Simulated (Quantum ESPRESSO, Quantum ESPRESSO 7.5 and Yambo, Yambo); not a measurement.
# Quasiparticle gap of PbF2 (1T monolayer) in Yambo

Aim: the G0W0 gap of PbF2 (1T monolayer) on PBE, step by step.

Method: PBE and many-body steps on it, plane waves, in Quantum ESPRESSO 7.5 and Yambo 5.3.0.

## (1) Starting point

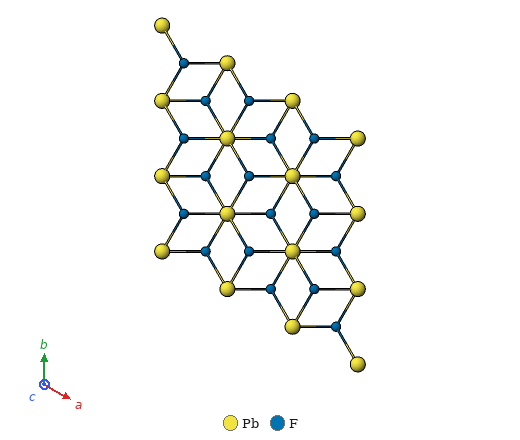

The starting structure, seen from above (lead yellow, fluorine blue). 3×3×1 cells are drawn. Some periodic images of atoms are drawn too.

The cell holds 3 atoms: 1 Pb and 2 F. Cell: a = 3.702 Å, b = 3.702 Å, c = 14.000 Å, α = 90.0°, β = 90.0°, γ = 120.0°. Vacuum lies along c.

The structure was relaxed with PBE. The runs that relaxed it are not among those shown. Spin-orbit coupling is left out unless a step names it.

## (2) Ground state

This step: Quantum ESPRESSO 7.5; DFT, PBE, plane waves, norm-conserving pseudopotentials.

The ground-state density comes first.

pw.in reads:

```
&control
  calculation = 'scf'
  prefix = 'x'
  outdir = 'o'
  pseudo_dir = 'pseudo'
/
&system
  ibrav = 0
  nat = 3
  ntyp = 2
  ecutwfc = 76.0
  nbnd = 23
  force_symmorphic = .true.
/
&electrons
  conv_thr = 1e-10
  electron_maxstep = 80
  mixing_beta = 0.5
/
ATOMIC_SPECIES
  Pb 207.2 Pb.upf
  F 18.998 F.upf
CELL_PARAMETERS angstrom
  3.7022649033 0.0000000002 0.0000000000
  -1.8511324518 3.2062554577 0.0000000000
  0.0000000000 0.0000000000 14.0000000000
ATOMIC_POSITIONS crystal
  Pb 0.0000000000 0.0000000000 0.5000000000
  F 0.3333333333 0.6666666667 0.5862278825
  F 0.6666666667 0.3333333333 0.4137721175
K_POINTS automatic
  9 9 1 0 0 0
```

Run with:

```sh
> OMP_NUM_THREADS=1 mpirun -n 4 pw.x -nk 4 -in pw.in > pw.out
```

What it wrote:

```text
Program PWSCF v.7.5 starts

     This program is part of the open-source Quantum ESPRESSO suite
     for quantum simulation of materials; please cite
         "P. Giannozzi et al., J. Phys.:Condens. Matter 21 395502 (2009);
         "P. Giannozzi et al., J. Phys.:Condens. Matter 29 465901 (2017);
         "P. Giannozzi et al., J. Chem. Phys. 152 154105 (2020);
     in publications or presentations arising from this work. More details at
     Message from routine setup:
     using ibrav=0 with symmetry is DISCOURAGED, use correct ibrav instead

     G-vector sticks info

     bravais-lattice index     =            0
     lattice parameter (alat)  =       6.9963  a.u.
     unit-cell volume          =    1121.4767 (a.u.)^3
     number of atoms/cell      =            3
     number of atomic types    =            2
     number of electrons       =        36.00
     number of Kohn-Sham states=           23
     kinetic-energy cutoff     =      76.0000  Ry
     charge density cutoff     =     304.0000  Ry
     scf convergence threshold =      1.0E-10
     mixing beta               =       0.5000
     number of iterations used =            8  plain     mixing
     Exchange-correlation= PBE
                           (   1   4   3   4   0   0   0)

     celldm(1)=   6.996267  celldm(2)=   0.000000  celldm(3)=   0.000000
     celldm(4)=   0.000000  celldm(5)=   0.000000  celldm(6)=   0.000000

     crystal axes: (cart. coord. in units of alat)
               a(1) = (   1.000000   0.000000   0.000000 )
               a(2) = (  -0.500000   0.866025   0.000000 )
               a(3) = (   0.000000   0.000000   3.781469 )

     reciprocal axes: (cart. coord. in units 2 pi/alat)
               b(1) = (  1.000000  0.577350 -0.000000 )
               b(2) = ( -0.000000  1.154701  0.000000 )
               b(3) = (  0.000000 -0.000000  0.264447 )
     Pseudo is Norm-conserving + core correction, Zval = 22.0
     Generated using ONCVPSP code by D. R. Hamann
     Using radial grid of 1692 points,  7 beta functions with:
     Pseudo is Norm-conserving + core correction, Zval =  7.0
     Generated using ONCVPSP code by D. R. Hamann
     Using radial grid of  832 points,  5 beta functions with:
     Pb               22.00   207.20000     Pb( 1.00)
     F                 7.00    18.99800     F ( 1.00)

     12 Sym. Ops., with inversion, found

   Cartesian axes

     site n.     atom                  positions (alat units)
         1        Pb     tau(   1) = (   0.0000000   0.0000000   1.8907345  )
         2        F      tau(   2) = (  -0.0000000   0.5773503   2.2168026  )
         3        F      tau(   3) = (   0.5000000   0.2886751   1.5646664  )

     number of k points=    12
                       cart. coord. in units 2pi/alat
        k(    1) = (   0.0000000   0.0000000   0.0000000), wk =   0.0246914
        k(    2) = (  -0.0000000   0.1283001   0.0000000), wk =   0.1481481
        k(    3) = (  -0.0000000   0.2566001   0.0000000), wk =   0.1481481
        k(    4) = (  -0.0000000   0.3849002   0.0000000), wk =   0.1481481
        k(    5) = (  -0.0000000   0.5132002   0.0000000), wk =   0.1481481
        k(    6) = (   0.1111111   0.1924501   0.0000000), wk =   0.1481481
        k(    7) = (   0.1111111   0.3207501   0.0000000), wk =   0.2962963
        k(    8) = (   0.1111111   0.4490502   0.0000000), wk =   0.2962963
        k(    9) = (   0.1111111   0.5773503   0.0000000), wk =   0.1481481
        k(   10) = (   0.2222222   0.3849002   0.0000000), wk =   0.1481481
        k(   11) = (   0.2222222   0.5132002   0.0000000), wk =   0.2962963
        k(   12) = (   0.3333333   0.5773503   0.0000000), wk =   0.0493827

     Dense  grid:   100533 G-vectors     FFT dimensions: (  40,  40, 150)

     Initial potential from superposition of free atoms

     starting charge      35.9978, renormalised to      36.0000
     Starting wfcs are   21 randomized atomic wfcs +    2 random wfcs

     per-process dynamical memory:    71.7 Mb

     Self-consistent Calculation

     iteration #  1     ecut=    76.00 Ry     beta= 0.50

     total energy              =    -518.16412475 Ry
     estimated scf accuracy    <       0.50010223 Ry

     iteration #  2     ecut=    76.00 Ry     beta= 0.50

     total energy              =    -518.30565365 Ry
     estimated scf accuracy    <       0.14744072 Ry

     iteration #  3     ecut=    76.00 Ry     beta= 0.50

     total energy              =    -518.33298714 Ry
     estimated scf accuracy    <       0.00562733 Ry

     iteration #  4     ecut=    76.00 Ry     beta= 0.50

     total energy              =    -518.33353467 Ry
     estimated scf accuracy    <       0.00056835 Ry

     iteration #  5     ecut=    76.00 Ry     beta= 0.50

     total energy              =    -518.33358648 Ry
     estimated scf accuracy    <       0.00002452 Ry

     iteration #  6     ecut=    76.00 Ry     beta= 0.50

     total energy              =    -518.33359110 Ry
     estimated scf accuracy    <       0.00001424 Ry

     iteration #  7     ecut=    76.00 Ry     beta= 0.50

     total energy              =    -518.33358972 Ry
     estimated scf accuracy    <       0.00000375 Ry

     iteration #  8     ecut=    76.00 Ry     beta= 0.50

     total energy              =    -518.33359034 Ry
     estimated scf accuracy    <       0.00000003 Ry

     iteration #  9     ecut=    76.00 Ry     beta= 0.50

     total energy              =    -518.33359035 Ry
     estimated scf accuracy    <       0.00000002 Ry

     iteration # 10     ecut=    76.00 Ry     beta= 0.50

     total energy              =    -518.33359035 Ry
     estimated scf accuracy    <          2.2E-10 Ry

     iteration # 11     ecut=    76.00 Ry     beta= 0.50

     End of self-consistent calculation

          k = 0.0000 0.0000 0.0000 ( 12565 PWs)   bands (ev):

  -140.7567 -82.4718 -82.4495 -82.4495 -24.2487 -23.9690 -17.9705 -17.9705
   -17.9496 -17.8526 -17.8526  -9.4625  -5.6205  -5.6205  -5.3341  -5.3341
    -5.2477  -4.2707   0.5303   3.9539   4.7549   5.3431   5.3431

          k =-0.0000 0.1283 0.0000 ( 12545 PWs)   bands (ev):

  -140.7567 -82.4718 -82.4496 -82.4495 -24.2282 -23.9809 -17.9555 -17.9509
   -17.9370 -17.8559 -17.8453  -9.4872  -5.7643  -5.7024  -5.4309  -5.3141
    -5.2293  -4.0993   0.8128   3.9607   4.6196   4.9270   5.3117

          k =-0.0000 0.2566 0.0000 ( 12549 PWs)   bands (ev):

  -140.7567 -82.4718 -82.4499 -82.4496 -24.1765 -24.0098 -17.9497 -17.9038
   -17.8983 -17.8610 -17.8012  -9.5362  -6.1364  -5.8872  -5.5677  -5.2846
    -5.1971  -3.7358   1.4910   3.0110   4.7472   5.2257   5.4293

          k =-0.0000 0.3849 0.0000 ( 12531 PWs)   bands (ev):

     [... further k-points ...]

     highest occupied, lowest unoccupied level (ev):    -2.9702    0.5303

!    total energy              =    -518.33359035 Ry
     estimated scf accuracy    <          2.1E-11 Ry

     The total energy is the sum of the following terms:
     one-electron contribution =   -1304.39170085 Ry
     hartree contribution      =     646.35161878 Ry
     xc contribution           =     -90.15877559 Ry
     ewald contribution        =     229.86526731 Ry

     convergence has been achieved in  11 iterations

     XML data file, charge density, pseudopotentials, collected wavefunctions

=------------------------------------------------------------------------------=
   JOB DONE.
=------------------------------------------------------------------------------=
```

Elapsed: 13 s, on 4 MPI ranks of Arm Neoverse V2, shared host; peak memory 0.53 GiB.

Numbers from this step:

- total energy: -7052.2878 eV
- gap: 3.500 eV
- k of the valence top: 0.3333, 0.3333, 0
- k of the conduction bottom: 0, 0, 0
- least direct gap: 4.480 eV

The gap is indirect, with the least direct gap 0.98 eV higher.

## (3) Bands along the symmetry lines

Levels along a band path, at the cheap level, show where the edges lie and whether the meshes to come will hold them.

pw.in reads:

```
&control
  calculation = 'bands'
  prefix = 'x'
  outdir = 'o'
  pseudo_dir = 'pseudo'
/
&system
  ibrav = 0
  nat = 3
  ntyp = 2
  ecutwfc = 76.0
  nbnd = 24
  force_symmorphic = .true.
/
&electrons
  conv_thr = 1e-9
  electron_maxstep = 80
  diago_full_acc = .true.
  diago_thr_init = 5e-6
/
ATOMIC_SPECIES
  Pb 207.2 Pb.upf
  F 18.998 F.upf
CELL_PARAMETERS angstrom
  3.7022649033 0.0000000002 0.0000000000
  -1.8511324518 3.2062554577 0.0000000000
  0.0000000000 0.0000000000 14.0000000000
ATOMIC_POSITIONS crystal
  Pb 0.0000000000 0.0000000000 0.5000000000
  F 0.3333333333 0.6666666667 0.5862278825
  F 0.6666666667 0.3333333333 0.4137721175
K_POINTS crystal
  25
  0.00000000 0.00000000 0.00000000 1
  0.06250000 0.00000000 0.00000000 1
  0.12500000 0.00000000 0.00000000 1
  0.18750000 0.00000000 0.00000000 1
  0.25000000 0.00000000 0.00000000 1
  0.31250000 0.00000000 0.00000000 1
  0.37500000 0.00000000 0.00000000 1
  0.43750000 0.00000000 0.00000000 1
  0.50000000 0.00000000 0.00000000 1
  0.47916667 0.04166667 0.00000000 1
  0.45833333 0.08333333 0.00000000 1
  0.43750000 0.12500000 0.00000000 1
  0.41666666 0.16666666 0.00000000 1
  0.39583333 0.20833333 0.00000000 1
  0.37500000 0.25000000 0.00000000 1
  0.35416666 0.29166666 0.00000000 1
  0.33333333 0.33333333 0.00000000 1
  0.29166666 0.29166666 0.00000000 1
  0.25000000 0.25000000 0.00000000 1
  0.20833333 0.20833333 0.00000000 1
  0.16666666 0.16666666 0.00000000 1
  0.12500000 0.12500000 0.00000000 1
  0.08333333 0.08333333 0.00000000 1
  0.04166667 0.04166667 0.00000000 1
  0.00000000 0.00000000 0.00000000 1
```

What it wrote:

```text
[banner, memory and clock lines left out]
Program PWSCF v.7.5 starts

     Atomic positions and unit cell read from directory:
     o/x.save/

     Message from routine setup:
     using ibrav=0 with symmetry is DISCOURAGED, use correct ibrav instead

     G-vector sticks info

     bravais-lattice index     =            0
     lattice parameter (alat)  =       6.9963  a.u.
     unit-cell volume          =    1121.4767 (a.u.)^3
     number of atoms/cell      =            3
     number of atomic types    =            2
     number of electrons       =        36.00
     number of Kohn-Sham states=           24
     kinetic-energy cutoff     =      76.0000  Ry
     charge density cutoff     =     304.0000  Ry
     Exchange-correlation= PBE
                           (   1   4   3   4   0   0   0)

     celldm(1)=   6.996267  celldm(2)=   0.000000  celldm(3)=   0.000000
     celldm(4)=   0.000000  celldm(5)=   0.000000  celldm(6)=   0.000000

     crystal axes: (cart. coord. in units of alat)
               a(1) = (   1.000000   0.000000   0.000000 )
               a(2) = (  -0.500000   0.866025   0.000000 )
               a(3) = (   0.000000   0.000000   3.781469 )

     reciprocal axes: (cart. coord. in units 2 pi/alat)
               b(1) = (  1.000000  0.577350 -0.000000 )
               b(2) = ( -0.000000  1.154701  0.000000 )
               b(3) = (  0.000000 -0.000000  0.264447 )
     Pseudo is Norm-conserving + core correction, Zval = 22.0
     Generated using ONCVPSP code by D. R. Hamann
     Using radial grid of 1692 points,  7 beta functions with:
     Pseudo is Norm-conserving + core correction, Zval =  7.0
     Generated using ONCVPSP code by D. R. Hamann
     Using radial grid of  832 points,  5 beta functions with:
     Pb               22.00   207.20000     Pb( 1.00)
     F                 7.00    18.99800     F ( 1.00)

     12 Sym. Ops., with inversion, found

   Cartesian axes

     site n.     atom                  positions (alat units)
         1        Pb     tau(   1) = (   0.0000000   0.0000000   1.8907345  )
         2        F      tau(   2) = (  -0.0000000   0.5773503   2.2168026  )
         3        F      tau(   3) = (   0.5000000   0.2886751   1.5646664  )

     number of k points=    25
                       cart. coord. in units 2pi/alat
        k(    1) = (   0.0000000   0.0000000   0.0000000), wk =   0.0800000
        k(    2) = (   0.0625000   0.0360844   0.0000000), wk =   0.0800000
        k(    3) = (   0.1250000   0.0721688   0.0000000), wk =   0.0800000
[...]
[... 13 further rows ...]
        k(   24) = (   0.0416667   0.0721688   0.0000000), wk =   0.0800000
        k(   25) = (   0.0000000   0.0000000   0.0000000), wk =   0.0800000

     Dense  grid:   100533 G-vectors     FFT dimensions: (  40,  40, 150)

     The potential is recalculated from file :
     o/x.save/charge-density

     Starting wfcs are   21 randomized atomic wfcs +    3 random wfcs

     Band Structure Calculation

     End of band structure calculation

          k = 0.0000 0.0000 0.0000 ( 12565 PWs)   bands (ev):

  -140.7567 -82.4718 -82.4495 -82.4495 -24.2488 -23.9690 -17.9705 -17.9705
   -17.9496 -17.8526 -17.8526  -9.4625  -5.6205  -5.6205  -5.3341  -5.3341
    -5.2477  -4.2707   0.5303   3.9539   4.7549   5.3431   5.3431   5.5375

          k = 0.0625 0.0361 0.0000 ( 12555 PWs)   bands (ev):

[...]
k = 0.1250 0.0722 0.0000 ( 12555 PWs)   bands (ev):

[...]
k = 0.0417 0.0722 0.0000 ( 12565 PWs)   bands (ev):

[...]
k = 0.0000 0.0000 0.0000 ( 12565 PWs)   bands (ev):

[...]
-17.9496 -17.8526 -17.8526  -9.4625  -5.6205  -5.6205  -5.3341  -5.3341
    -5.2477  -4.2707   0.5303   3.9539   4.7549   5.3431   5.3431   5.5375

     XML data file, pseudopotentials, collected wavefunctions
```

Run time: 6.8 s. Hardware: 4 MPI ranks; peak memory 0.42 GiB.

This step gave:

- gap: 3.500 eV
- k of the valence top: 0.3333, 0.3333, 0
- k of the conduction bottom: 0, 0, 0
- least direct gap: 4.398 eV

The gap is 3.500 eV, as in the run before at this level.

The electronic bands at the labelled points (eV, zero at the top of the highest filled band):

| point | band 15 | band 16 | band 17 | band 18 | band 19 | band 20 | band 21 | band 22 |
| --- | --- | --- | --- | --- | --- | --- | --- | --- |
| Γ | -2.36 | -2.36 | -2.28 | -1.30 | 3.50 | 6.92 | 7.73 | 8.31 |
| M | -2.72 | -2.28 | -2.16 | -0.23 | 4.17 | 6.31 | 8.01 | 9.55 |
| K | -3.14 | -2.21 | -2.21 | 0.00 | 5.55 | 5.55 | 6.46 | 10.83 |
| Γ | -2.36 | -2.36 | -2.28 | -1.30 | 3.50 | 6.92 | 7.73 | 8.31 |

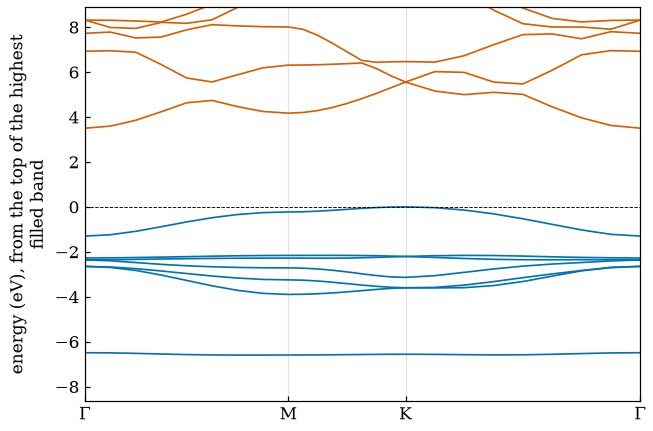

Electronic bands along the path; lines of filled and empty bands in two colours.

## (4) Empty states on the mesh, 6×6×1 mesh, 65 bands

The sums over transitions need many empty states on a uniform mesh; this step solves for them.

pw.in reads:

```
&control
  calculation = 'nscf'
  prefix = 'x'
  outdir = 'o'
  pseudo_dir = 'pseudo'
/
&system
  ibrav = 0
  nat = 3
  ntyp = 2
  ecutwfc = 76.0
  nbnd = 65
  force_symmorphic = .true.
/
&electrons
  conv_thr = 1e-9
  electron_maxstep = 80
  diago_full_acc = .true.
  diago_thr_init = 5e-6
/
ATOMIC_SPECIES
  Pb 207.2 Pb.upf
  F 18.998 F.upf
CELL_PARAMETERS angstrom
  3.7022649033 0.0000000002 0.0000000000
  -1.8511324518 3.2062554577 0.0000000000
  0.0000000000 0.0000000000 14.0000000000
ATOMIC_POSITIONS crystal
  Pb 0.0000000000 0.0000000000 0.5000000000
  F 0.3333333333 0.6666666667 0.5862278825
  F 0.6666666667 0.3333333333 0.4137721175
K_POINTS automatic
  6 6 1 0 0 0
```

What it wrote:

```text
[banner, memory and clock lines left out]
Program PWSCF v.7.5 starts

     Atomic positions and unit cell read from directory:
     o/x.save/

     Message from routine setup:
     using ibrav=0 with symmetry is DISCOURAGED, use correct ibrav instead

     G-vector sticks info

     bravais-lattice index     =            0
     lattice parameter (alat)  =       6.9963  a.u.
     unit-cell volume          =    1121.4767 (a.u.)^3
     number of atoms/cell      =            3
     number of atomic types    =            2
     number of electrons       =        36.00
     number of Kohn-Sham states=           65
     kinetic-energy cutoff     =      76.0000  Ry
     charge density cutoff     =     304.0000  Ry
     Exchange-correlation= PBE
                           (   1   4   3   4   0   0   0)

     celldm(1)=   6.996267  celldm(2)=   0.000000  celldm(3)=   0.000000
     celldm(4)=   0.000000  celldm(5)=   0.000000  celldm(6)=   0.000000

     crystal axes: (cart. coord. in units of alat)
               a(1) = (   1.000000   0.000000   0.000000 )
               a(2) = (  -0.500000   0.866025   0.000000 )
               a(3) = (   0.000000   0.000000   3.781469 )

     reciprocal axes: (cart. coord. in units 2 pi/alat)
               b(1) = (  1.000000  0.577350 -0.000000 )
               b(2) = ( -0.000000  1.154701  0.000000 )
               b(3) = (  0.000000 -0.000000  0.264447 )
     Pseudo is Norm-conserving + core correction, Zval = 22.0
     Generated using ONCVPSP code by D. R. Hamann
     Using radial grid of 1692 points,  7 beta functions with:
     Pseudo is Norm-conserving + core correction, Zval =  7.0
     Generated using ONCVPSP code by D. R. Hamann
     Using radial grid of  832 points,  5 beta functions with:
     Pb               22.00   207.20000     Pb( 1.00)
     F                 7.00    18.99800     F ( 1.00)

     12 Sym. Ops., with inversion, found

   Cartesian axes

     site n.     atom                  positions (alat units)
         1        Pb     tau(   1) = (   0.0000000   0.0000000   1.8907345  )
         2        F      tau(   2) = (  -0.0000000   0.5773503   2.2168026  )
         3        F      tau(   3) = (   0.5000000   0.2886751   1.5646664  )

     number of k points=     7
                       cart. coord. in units 2pi/alat
        k(    1) = (   0.0000000   0.0000000   0.0000000), wk =   0.0555556
        k(    2) = (  -0.0000000   0.1924501   0.0000000), wk =   0.3333333
        k(    3) = (  -0.0000000   0.3849002   0.0000000), wk =   0.3333333
        k(    4) = (   0.0000000  -0.5773503   0.0000000), wk =   0.1666667
        k(    5) = (   0.1666667   0.2886751   0.0000000), wk =   0.3333333
        k(    6) = (   0.1666667   0.4811252   0.0000000), wk =   0.6666667
        k(    7) = (   0.3333333   0.5773503   0.0000000), wk =   0.1111111

     Dense  grid:   100533 G-vectors     FFT dimensions: (  40,  40, 150)

     The potential is recalculated from file :
     o/x.save/charge-density

     Starting wfcs are   21 randomized atomic wfcs +   44 random wfcs

     Band Structure Calculation

     End of band structure calculation

          k = 0.0000 0.0000 0.0000 ( 12565 PWs)   bands (ev):

  -140.7567 -82.4718 -82.4495 -82.4495 -24.2488 -23.9690 -17.9705 -17.9705
   -17.9496 -17.8526 -17.8526  -9.4625  -5.6205  -5.6205  -5.3341  -5.3341
    -5.2477  -4.2707   0.5303   3.9539   4.7549   5.3431   5.3431   5.5375
[...]
23.3847

          k =-0.0000 0.1925 0.0000 ( 12559 PWs)   bands (ev):

[...]
24.3614

          k =-0.0000 0.3849 0.0000 ( 12531 PWs)   bands (ev):

[...]
19.8748  20.0850  20.1645  20.6632  21.0730  21.7727  22.2601  23.0527
    23.1923  23.6684  24.2047  24.3850  24.9328  25.0262  25.2900  25.4141
    25.5194

          k = 0.0000-0.5774 0.0000 ( 12578 PWs)   bands (ev):

     [... further k-points ...]

     highest occupied, lowest unoccupied level (ev):    -2.9702    0.5303

     XML data file, pseudopotentials, collected wavefunctions
```

Wall time 11 s (4 MPI ranks); peak memory 0.6 GiB; 43 s of CPU time.

Numbers from this step:

```yaml
gap: 3.500 eV
k_of_the_valence_top: 0.3333, 0.3333, 0
k_of_the_conduction_bottom: 0, 0, 0
least_direct_gap: 4.398 eV
k_points_computed: 7
lowest_point_of_the_top_converged_band_above_the_valence_top: 26.35 eV
```

On this mesh the gap is 3.500 eV.

(Continued in part 2 of 2.)

[Paths, hosts, dates, memory and timing lines, banners, echoed tables and standing remarks are left out of the program output.]

[Logs are printed without paths, hosts, clocks, repeated set-up lines and the standing remarks that a program may print on its own settings, such as how far it seeks lower states.]

[Runs of the session that timed out or met a known fault of the program may be left out.]

[Hosts, paths, dates, database ids (printed as entryN), source tags and the programs' standing remarks are cut or masked in the printed files.]
